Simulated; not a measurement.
# Simulated STM of Au(111)-(√3×√3)R30°-Ag surface alloy

Aim: Tersoff-Hamann images and vacuum spectra of Au(111)-(√3×√3)R30°-Ag surface alloy.

Program: an electronic-structure code. Level of theory: plane-wave DFT, PBEsol, built-in PAW, in the first sound run; inputs show where later runs differ. Results are calculated unless marked as measured.

**1. Set-up**

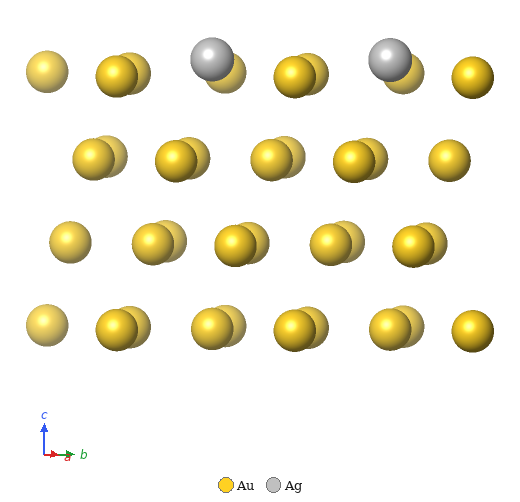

The starting structure, seen from the side, with the c axis up (gold yellow, silver light grey). 1×2×1 cells are drawn. Some periodic images of atoms are drawn too.

The cell holds 12 atoms: 11 Au and 1 Ag. Cell: a = 4.997 Å, b = 4.997 Å, c = 24.511 Å, α = 90.0°, β = 90.0°, γ = 60.0°. Vacuum lies along c.

**2. Relaxing the slab**

The structure is relaxed first, because levels and dipoles at a surface follow the positions of the outer atoms.

The input, input.yaml:

```yaml
crystal:
  lattice:
    - [4.9969590753, 0.0, 0.0]
    - [2.4984795376, 4.3274935009, 0.0]
    - [0.0, 0.0, 24.5107672949]
  atoms:
    - { symbol: Au, position: [0.0, 0.0, 0.3467863693] }
    - { symbol: Au, position: [0.33333333, 0.33333333, 0.3467863693] }
    - { symbol: Au, position: [0.66666667, 0.66666667, 0.3467863693] }
    - { symbol: Au, position: [0.0, 0.66666667, 0.4428906271] }
    - { symbol: Au, position: [0.33333333, 0.0, 0.4428906271] }
    - { symbol: Au, position: [0.66666667, 0.33333333, 0.4428906271] }
    - { symbol: Au, position: [0.0, 0.33333333, 0.5389948849] }
    - { symbol: Au, position: [0.33333333, 0.66666667, 0.5389948849] }
    - { symbol: Au, position: [0.66666667, 0.0, 0.5389948849] }
    - { symbol: Au, position: [0.0, 0.0, 0.6350991427] }
    - { symbol: Au, position: [0.33333333, 0.33333333, 0.6350991427] }
    - { symbol: Ag, position: [0.66666667, 0.66666667, 0.6532136307] }
kpoints:
  mp_grid: { grid: [7, 7, 1] }
hamiltonian:
  xc: pbesol
scf:
  occupations: { method: fermi_dirac, width: 0.1 }
  convergence: { dr2_threshold: 1.0e-08 }
efield:
  axis: 3
  dipole_correction: true
  ramp_position: 0.97
  ramp_width: 0.06
relax:
  f_tol: 0.015
  max_steps: 90
  constraints: [{ sites: [0, 1, 2, 3, 4, 5] }]
output:
  write_potential: true
  write_density: true
  volumetric_format: npy
```

Launch:

```sh
$ dft run input.yaml --threads 4 --pin off --max-ram 6144MiB --backend cpu --events-out ev --progress --plain --runs-dir out
```

Numbers of over 12 decimals in the logs are rounded to 6 here.

What it wrote:

```text
Engine: dft, x86_64-unknown-linux-gnu
Pseudopotentials: kind: paw
Pseudopotential: Au, paw, valence charge 19, recommended cutoff 420 eV (normal), Au.paw
Pseudopotential: Ag, paw, valence charge 19, recommended cutoff 420 eV (normal), Ag.paw
Functional definition: PBEsol
  exchange = pbesol_x
  correlation = pbesol_c
Crystal: 12 atoms, lattice volume = 530.028 Å³
Basis set: ecut = 420 eV, 10431 PW (Γ), exchange–correlation on 72×72×360 points (8 copies of the dense FFT grid, shifted against one another)
Bands: 137, of which v1, the nominal top of the filled ones, is band 114 counted from 1 (113 counted from 0)
Symmetry: 6 space group operations
Space group: P31m (ITA 157), of the structure as read, at distance tolerance 8.1e-5 Å
k-points: 8 of 49 (time reversal used)
Non-local potential: Au, projectors of the file, l = 0: 3, l = 1: 2, l = 2: 2, l = 3: 1
Non-local potential: Ag, projectors of the file, l = 0: 3, l = 1: 2, l = 2: 2, l = 3: 1
PAW form: soft (Blöchl's): semilocal exchange-correlation on the pseudo side does not see the compensation charge
PAW frozen core: Au, regenerated for the run's functional, and the local potential with it (the file was generated under x = pbe(κ = 0.804, μ = 0.219515), c = pbe(β = 0.066725))
PAW frozen core: Ag, regenerated for the run's functional, and the local potential with it (the file was generated under x = pbe(κ = 0.804, μ = 0.219515), c = pbe(β = 0.066725))
PAW one-centre angular grid: Au, 590 points (default); XC on 64 Gauss nodes
PAW one-centre angular grid: Ag, 590 points (default); XC on 64 Gauss nodes
Initial density: superposition of atomic densities (neutral atoms: chi_scale 0, normalization atom), corrected by the library's trained network
Initial wavefunctions: pseudopotential atomic-orbital guess
Functional: x = pbesol(κ = 0.804, μ = 0.123457), c = pbesol(β = 0.046)
SCF iter   1: F=—  HF=-150597.654344 eV  |F-HF|=—  |Δ(HF+E_count)|=         —  Δρ=4.81e-3  dr2=5.50e-1  ethr=1.77e-3  p=0.027 e·Å  D=9.07e-3 V/Å  ΔV_dip=-0.22 eV  dr2_dipole=2.57e-2  V_vac-E_F(+/−)=4.68/4.90 eV  ⟨swp⟩=7.2  Hψ=4507  notcnv=0  defer=38
efield: sawtooth ramp at fractional position 0.9700 (set: `efield.ramp_position`, or a place that a band, a saddle search or an elastic batch's reference lends), width 0.0600; the density the first Hamiltonian is built on has a dipole p = 0.027 e·Å; the dipole correction subtracts the counter field D = 9.07e-3 V/Å, which shifts the + side's vacuum level by -0.22 eV against the − side's; the planar-averaged density in the ramp window peaks in size at 6.7e-6 e/Å³
preconditioner: auto → LDOS  [metal: Δε(μ)=0.142 eV  Ē_g=8.847 eV  σ=0.100 eV  W_gap=0.32  n_scr=108 (ndim 8)  ℏωp=18.5 eV  f_vac=0.565  D(μ)=3.39/eV (n_scr^D=8)  β→1.0]
SCF iter   2: F=—  HF=-150597.669105 eV  |F-HF|=—  |Δ(HF+E_count)|=   1.48e-2  Δρ=5.39e-3  dr2=2.28e-1  ethr=2.41e-4  p=0.041 e·Å  D=1.40e-2 V/Å  ΔV_dip=-0.34 eV  dr2_dipole=3.93e-3  V_vac-E_F(+/−)=5.12/5.47 eV  ⟨swp⟩=2.1  Hψ=1939  notcnv=0  defer=96
SCF iter   3: F=—  HF=-150597.620393 eV  |F-HF|=—  |Δ(HF+E_count)|=   4.87e-2  Δρ=5.40e-4  dr2=1.19e-3  ethr=9.99e-5  p=0.034 e·Å  D=1.18e-2 V/Å  ΔV_dip=-0.29 eV  dr2_dipole=3.76e-7  V_vac-E_F(+/−)=5.02/5.31 eV  ⟨swp⟩=2.0  Hψ=1639  notcnv=0  defer=96
SCF iter   4: F=—  HF=-150597.619981 eV  |F-HF|=—  |Δ(HF+E_count)|=   4.12e-4  Δρ=2.78e-4  dr2=4.29e-4  ethr=5.20e-7  p=0.034 e·Å  D=1.15e-2 V/Å  ΔV_dip=-0.28 eV  dr2_dipole=9.60e-8  V_vac-E_F(+/−)=5.04/5.32 eV  ⟨swp⟩=3.0  Hψ=2417  notcnv=0  defer=96
SCF iter   5: F=—  HF=-150597.619948 eV  |F-HF|=—  |Δ(HF+E_count)|=   3.33e-5  Δρ=7.82e-5  dr2=3.31e-5  ethr=1.88e-7  p=0.033 e·Å  D=1.14e-2 V/Å  ΔV_dip=-0.28 eV  dr2_dipole=2.05e-10  V_vac-E_F(+/−)=5.04/5.32 eV  ⟨swp⟩=2.1  Hψ=1816  notcnv=0  defer=96
SCF iter   6: F=—  HF=-150597.619960 eV  |F-HF|=—  |Δ(HF+E_count)|=   1.24e-5  Δρ=2.44e-5  dr2=2.77e-6  ethr=1.45e-8  p=0.033 e·Å  D=1.14e-2 V/Å  ΔV_dip=-0.28 eV  dr2_dipole=8.22e-10  V_vac-E_F(+/−)=5.04/5.32 eV  ⟨swp⟩=2.0  Hψ=1507  notcnv=0  defer=96
SCF iter   7: F=—  HF=-150597.619686 eV  |F-HF|=—  |Δ(HF+E_count)|=   2.74e-4  Δρ=4.64e-6  dr2=1.06e-7  ethr=1.21e-9  p=0.033 e·Å  D=1.14e-2 V/Å  ΔV_dip=-0.28 eV  dr2_dipole=4.28e-10  V_vac-E_F(+/−)=5.05/5.32 eV  ⟨swp⟩=2.0  Hψ=1927  notcnv=0  defer=87
SCF iter   8: F=—  HF=-150597.619686 eV  |F-HF|=—  |Δ(HF+E_count)|=   1.35e-7  Δρ=1.76e-6  dr2=3.96e-8  ethr=4.39e-12  p=0.033 e·Å  D=1.14e-2 V/Å  ΔV_dip=-0.28 eV  dr2_dipole=4.35e-10  V_vac-E_F(+/−)=5.05/5.32 eV  ⟨swp⟩=11.1  Hψ=8055  notcnv=0
SCF iter   9: F=-150597.619686 eV  HF=-150597.619686 eV  |F-HF|=1.06e-8  |Δ(HF+E_count)|=   1.16e-9  Δρ=4.82e-7  dr2=1.43e-9  ethr=4.39e-12  p=0.033 e·Å  D=1.14e-2 V/Å  ΔV_dip=-0.28 eV  dr2_dipole=9.62e-11  V_vac-E_F(+/−)=5.05/5.32 eV  ⟨swp⟩=8.0  Hψ=7644  notcnv=0
SCF 1 converged in 9 iterations: F = -150597.619686 eV  dr2 = 1.43e-9
  greatest PAW one-centre occupation: 1.001 electrons in one spin orbital (limit 2), on the Au atom at site 8 (counted from 0), in its partial waves of l = 0
relax step   1: F+E_penalty+E_count = -150597.61968594 eV  Δ(F+E_penalty+E_count) = +0.000e0 eV  max|allowed force component| = 6.843e-1 eV/Å  Δτ_max = 0.0000 Å  (9 SCF iters, accepted)
Initial density: handed on by an earlier stage of this run
Initial wavefunctions: those handed on with the density
iter 1 solved again at ethr=5.52e-5 eV; its pass at ethr=3.10e-3 eV (dr2=1.26e-1 eV) is discarded
SCF iter   1: F=—  HF=-150597.756795 eV  |F-HF|=—  |Δ(HF+E_count)|=         —  Δρ=3.12e-3  dr2=6.95e-2  ethr=5.52e-5  p=0.033 e·Å  D=1.14e-2 V/Å  ΔV_dip=-0.28 eV  dr2_dipole=6.24e-3  V_vac-E_F(+/−)=5.04/5.32 eV  ⟨swp⟩=2.0  Hψ=4118  notcnv=0  defer=99
efield: sawtooth ramp at fractional position 0.9700 (set: `efield.ramp_position`, or a place that a band, a saddle search or an elastic batch's reference lends), width 0.0600; the density the first Hamiltonian is built on has a dipole p = 0.033 e·Å; the dipole correction subtracts the counter field D = 1.14e-2 V/Å, which shifts the + side's vacuum level by -0.28 eV against the − side's; the planar-averaged density in the ramp window peaks in size at 5.9e-6 e/Å³
preconditioner: auto → LDOS  [metal: Δε(μ)=0.154 eV  Ē_g=9.016 eV  σ=0.100 eV  W_gap=0.37  n_scr=108 (ndim 8)  ℏωp=18.5 eV  f_vac=0.569  D(μ)=3.71/eV (n_scr^D=8)  β→1.0]
SCF iter   2: F=—  HF=-150597.759007 eV  |F-HF|=—  |Δ(HF+E_count)|=   2.21e-3  Δρ=3.23e-3  dr2=6.09e-2  ethr=3.05e-5  p=0.022 e·Å  D=7.51e-3 V/Å  ΔV_dip=-0.18 eV  dr2_dipole=6.50e-4  V_vac-E_F(+/−)=5.15/5.33 eV  ⟨swp⟩=2.9  Hψ=1969  notcnv=0  defer=99
[...]
SCF iter   7: F=—  HF=-150597.786213 eV  |F-HF|=—  |Δ(HF+E_count)|=   9.38e-8  Δρ=3.62e-6  dr2=1.09e-7  ethr=1.19e-9  p=0.023 e·Å  D=7.83e-3 V/Å  ΔV_dip=-0.19 eV  dr2_dipole=1.82e-9  V_vac-E_F(+/−)=5.14/5.33 eV  ⟨swp⟩=2.4  Hψ=1733  notcnv=0  defer=105
SCF iter   8: F=—  HF=-150597.786213 eV  |F-HF|=—  |Δ(HF+E_count)|=   3.14e-8  Δρ=1.33e-6  dr2=1.17e-8  ethr=4.80e-11  p=0.023 e·Å  D=7.82e-3 V/Å  ΔV_dip=-0.19 eV  dr2_dipole=5.75e-10  V_vac-E_F(+/−)=5.14/5.33 eV  ⟨swp⟩=2.8  Hψ=2013  notcnv=0  defer=105
SCF iter   9: F=-150597.786213 eV  HF=-150597.786213 eV  |F-HF|=2.68e-9  |Δ(HF+E_count)|=   2.24e-8  Δρ=3.33e-7  dr2=8.93e-10  ethr=4.39e-12  p=0.023 e·Å  D=7.82e-3 V/Å  ΔV_dip=-0.19 eV  dr2_dipole=7.85e-12  V_vac-E_F(+/−)=5.14/5.33 eV  ⟨swp⟩=9.8  Hψ=7002  notcnv=0
SCF 3 converged in 9 iterations: F = -150597.786213 eV  dr2 = 8.93e-10
relax step   3: F+E_penalty+E_count = -150597.78621339 eV  Δ(F+E_penalty+E_count) = -4.477e-2 eV  max|allowed force component| = 8.193e-2 eV/Å  Δτ_max = 0.1957 Å  (9 SCF iters, accepted)
SCF iter   1: F=—  HF=-150597.788264 eV  |F-HF|=—  |Δ(HF+E_count)|=         —  Δρ=3.69e-4  dr2=6.49e-4  ethr=3.47e-6  p=0.023 e·Å  D=7.82e-3 V/Å  ΔV_dip=-0.19 eV  dr2_dipole=4.39e-5  V_vac-E_F(+/−)=5.14/5.33 eV  ⟨swp⟩=3.2  Hψ=2273  notcnv=0  defer=105
efield: sawtooth ramp at fractional position 0.9700 (set: `efield.ramp_position`, or a place that a band, a saddle search or an elastic batch's reference lends), width 0.0600; the density the first Hamiltonian is built on has a dipole p = 0.023 e·Å; the dipole correction subtracts the counter field D = 7.82e-3 V/Å, which shifts the + side's vacuum level by -0.19 eV against the − side's; the planar-averaged density in the ramp window peaks in size at 3.6e-6 e/Å³
preconditioner: auto → LDOS  [metal: Δε(μ)=0.102 eV  Ē_g=9.084 eV  σ=0.100 eV  W_gap=0.25  n_scr=108 (ndim 8)  ℏωp=18.5 eV  f_vac=0.571  D(μ)=3.98/eV (n_scr^D=8)  β→1.0]
SCF iter   2: F=—  HF=-150597.788246 eV  |F-HF|=—  |Δ(HF+E_count)|=   1.77e-5  Δρ=2.41e-4  dr2=6.02e-4  ethr=2.85e-7  p=0.022 e·Å  D=7.48e-3 V/Å  ΔV_dip=-0.18 eV  dr2_dipole=2.83e-5  V_vac-E_F(+/−)=5.15/5.33 eV  ⟨swp⟩=3.0  Hψ=2243  notcnv=0  defer=105
SCF iter   3: F=—  HF=-150597.788108 eV  |F-HF|=—  |Δ(HF+E_count)|=   1.37e-4  Δρ=5.08e-5  dr2=1.60e-5  ethr=2.64e-7  p=0.022 e·Å  D=7.63e-3 V/Å  ΔV_dip=-0.19 eV  dr2_dipole=4.97e-9  V_vac-E_F(+/−)=5.14/5.33 eV  ⟨swp⟩=2.0  Hψ=1545  notcnv=0  defer=105
SCF iter   4: F=—  HF=-150597.787754 eV  |F-HF|=—  |Δ(HF+E_count)|=   3.55e-4  Δρ=1.79e-5  dr2=2.86e-6  ethr=7.01e-9  p=0.022 e·Å  D=7.62e-3 V/Å  ΔV_dip=-0.19 eV  dr2_dipole=1.19e-8  V_vac-E_F(+/−)=5.14/5.33 eV  ⟨swp⟩=3.0  Hψ=2222  notcnv=0  defer=105
SCF iter   5: F=—  HF=-150597.787753 eV  |F-HF|=—  |Δ(HF+E_count)|=   4.92e-7  Δρ=5.05e-6  dr2=1.93e-7  ethr=1.25e-9  p=0.022 e·Å  D=7.61e-3 V/Å  ΔV_dip=-0.19 eV  dr2_dipole=1.83e-10  V_vac-E_F(+/−)=5.15/5.33 eV  ⟨swp⟩=2.1  Hψ=1540  notcnv=0  defer=105
SCF iter   6: F=—  HF=-150597.787753 eV  |F-HF|=—  |Δ(HF+E_count)|=   2.61e-8  Δρ=1.23e-6  dr2=1.34e-8  ethr=8.49e-11  p=0.022 e·Å  D=7.61e-3 V/Å  ΔV_dip=-0.19 eV  dr2_dipole=1.04e-10  V_vac-E_F(+/−)=5.15/5.33 eV  ⟨swp⟩=2.0  Hψ=1677  notcnv=0  defer=105
SCF iter   7: F=-150597.787753 eV  HF=-150597.787753 eV  |F-HF|=2.62e-9  |Δ(HF+E_count)|=   2.02e-8  Δρ=2.83e-7  dr2=5.13e-10  ethr=4.39e-12  p=0.022 e·Å  D=7.61e-3 V/Å  ΔV_dip=-0.19 eV  dr2_dipole=8.96e-12  V_vac-E_F(+/−)=5.15/5.33 eV  ⟨swp⟩=10.0  Hψ=7517  notcnv=0
SCF 4 converged in 7 iterations: F = -150597.787753 eV  dr2 = 5.13e-10
  greatest PAW one-centre occupation: 1.001 electrons in one spin orbital (limit 2), on the Au atom at site 6 (counted from 0), in its partial waves of l = 0
relax step   4: F+E_penalty+E_count = -150597.78775324 eV  Δ(F+E_penalty+E_count) = -1.540e-3 eV  max|allowed force component| = 4.344e-3 eV/Å  Δτ_max = 0.0120 Å  (7 SCF iters, accepted)
NSCF: frozen V_eff on 8 k-points
the band table was solved once a step of the walk had ended and its energy, with any forces and stress, was formed, with the checks that follow a solve (5743 applications of the Hamiltonian). They found nothing against the state; the energy, forces and stress were not computed again (output.eigenvalues in the input reference)
SCF converged after 7 iterations
Free energy (F): -150597.787753 eV
Harris-Foulkes:  -150597.787753 eV  (|F-HF|=2.62e-9)
Internal energy: -150597.659366 eV  (E = F + TS)
E sigma→0 (E₀):  -150597.723559 eV
Entropy (-TS):   -0.128388 eV (-10.699 meV/atom)
Fermi energy:    4.528760 eV
Dipole field:    D = 0.007606 V/Å  (p = 0.022280 e·Å, saw-weighted, corrected)
Work function:   Φ+ = 5.1452 eV   Φ− = 5.3316 eV
Levels:          The Fermi level and band energies are counted from a zero that moves with the ramp; work functions are not
--- Per-component energies (eV) ---
  E_band       = -6056.962920
  E_kinetic    = 7173.842350
  E_local      = -367121.470048  (includes V_loc(G=0)·N_el)
  E_nonlocal   = 938.184268
  E_hartree    = 180306.496745
  E_xc         = -2669.607412
  E_vxc        = -3246.150854  (∫ρ·V_xc dr)
  E_paw        = -109059.400759  (= ΣΔE_a)
  E_vpaw       = -4414.764481  (= ΣTr[D̂ρ^β])
  E_aug_tail   = 0.016065  (compensation charges beyond the density's cutoff)
  E_efield     = 0.000085  (sawtooth field / dipole correction)
  E_vefield    = 0.385367  (∫n·V_field dr)
  E_ewald      = 139830.552333
  E_core_change = 3.727009  (= ΣΔE_core)
  E_smearing   = -0.128388  (= −TS)
  E_closure    = 0.000000  (closes the sum)
  Σ components = -150597.787753   (vs F -150597.787753, Δ=0.00e0)
--- Forces (eV/Å), atoms counted from 1 ---
  atom   1  Au     0.00000000     0.00000000    -0.09916208
  atom   2  Au     0.00000000    -0.00000000    -0.09916208
  atom   3  Au     0.00000000     0.00000000    -0.10559774
  atom   4  Au     0.00707443     0.00000000     0.10342517
  atom   5  Au    -0.00353721     0.00612663     0.10342517
  atom   6  Au    -0.00353721    -0.00612663     0.10342517
  atom   7  Au    -0.00133786     0.00231723     0.00120786
  atom   8  Au     0.00267571     0.00000000     0.00120786
  atom   9  Au    -0.00133786    -0.00231723     0.00120786
  atom  10  Au     0.00000000    -0.00000000    -0.00281769
  atom  11  Au    -0.00000000     0.00000000    -0.00281769
  atom  12  Ag    -0.00000000    -0.00000000    -0.00434376
  max |Σ_I F_I| component: 1.92e-6 eV/Å
--- Band table (eV; the first three rows and the last of 8) ---
  k-point 0: bands = [... 110 lower, 2.5822, 3.3557, 4.6737, 7.3831, 7.3831, 7.4493, 7.4493, 7.5062, ... 19 higher]
  k-point 1: bands = [... 110 lower, 2.7270, 3.7544, 5.2579, 5.7279, 6.5870, 6.7670, 6.7888, 7.6854, ... 19 higher]
  k-point 2: bands = [... 110 lower, 2.8413, 4.1102, 4.4714, 4.6570, 5.7115, 5.9448, 6.1534, 6.4737, ... 19 higher]
  k-point 7: bands = [... 110 lower, 2.6981, 2.7216, 2.8362, 2.9039, 3.5402, 4.3041, 4.4685, 5.6311, ... 19 higher]
--- Relaxed structure (4 steps of the walk, 4 accepted, 0 SCFs on fresh bases) ---
  F+E_penalty+E_count = -150597.78775324 eV   max|allowed force component| = 4.344e-3 eV/Å
  atoms:
    - { symbol: Au, position: [0.0, 0.0, 0.346786] }
    - { symbol: Au, position: [0.333333, 0.333333, 0.346786] }
    - { symbol: Au, position: [0.666667, 0.666667, 0.346786] }
    - { symbol: Au, position: [1.6666666935449825e-9, 0.666667, 0.442891] }
    - { symbol: Au, position: [0.333333, 1.6666666750412655e-9, 0.442891] }
    - { symbol: Au, position: [0.666667, 0.333333, 0.442891] }
    - { symbol: Au, position: [-0.00232407, 0.335657, 0.538771] }
    - { symbol: Au, position: [0.335657, 0.666667, 0.538771] }
    - { symbol: Au, position: [0.666667, -0.00232407, 0.538771] }
    - { symbol: Au, position: [-1.0540661900719634e-19, 1.0540661900719662e-19, 0.634518] }
    - { symbol: Au, position: [0.333333, 0.333333, 0.634518] }
    - { symbol: Ag, position: [0.666667, 0.666667, 0.636879] }
```

Elapsed: 57 s, on 4 threads of Intel Xeon Platinum 8375C at 2.90GHz (Ice Lake), shared host; peak memory 1.8 GiB; 3.5 min of CPU time.

Relaxation path:

```tsv
step	energy less that of the first step (eV)	largest force component (eV/Å)
1	0.0000	0.6843
2	-0.1218	0.3976
3	-0.1665	0.0819
4	-0.1681	0.0043
```

The run keeps the 6 symmetry operations that it works with, so distortions that break them were not tested.

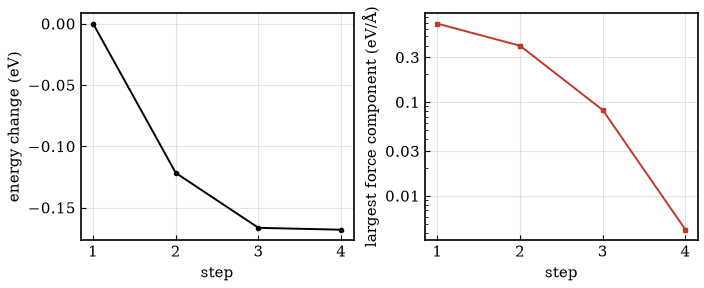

Energy and largest force along the relaxation.

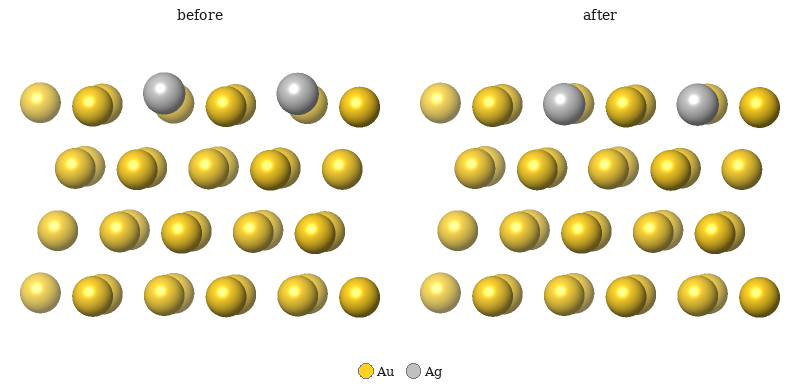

Before and after, at one scale.

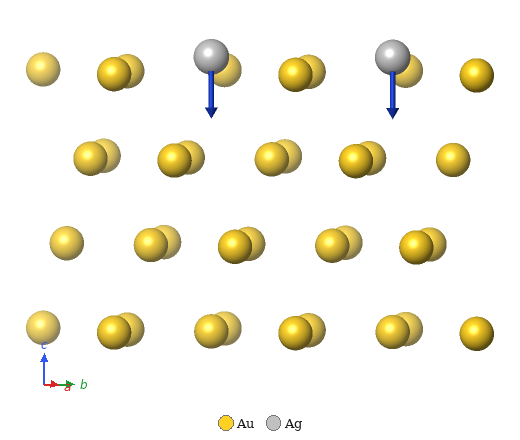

Displacements in the relaxation, exaggerated; the longest in the cell stands for 0.40 Å. 1×2×1 cells are drawn. Some periodic images of atoms are drawn too.

The atoms that moved most (Å):

```tsv
atom	dx	dy	dz	length
Ag12	0.000	0.000	-0.400	0.400
Au11	0.000	0.000	-0.014	0.014
Au10	0.000	0.000	-0.014	0.014
Au8	0.012	0.000	-0.005	0.013
Au7	-0.006	0.010	-0.005	0.013
Au9	-0.006	-0.010	-0.005	0.013
```

Numbers from this step:

* energy at zero smearing: -150597.7236 eV
* work function, upper face: 5.145 eV
* work function, lower face: 5.332 eV
* dipole along the normal: 0.02228 e·Å
* step between the vacuum levels: -0.1864 eV

The relaxation took 4 steps and lowered the energy by 0.17 eV; the largest force on the free atoms ends at 0.0043 eV/Å.

The work function of the upper face is 5.15 eV.

[end of part 1 of 3]

[Logs are printed without paths, hosts, clocks, repeated set-up lines and the standing remarks that a program may print on its own settings, such as how far it seeks lower states.]

[Hosts, paths, dates, database ids (printed as entryN), source tags and the programs' standing remarks are cut or masked in the printed files.]
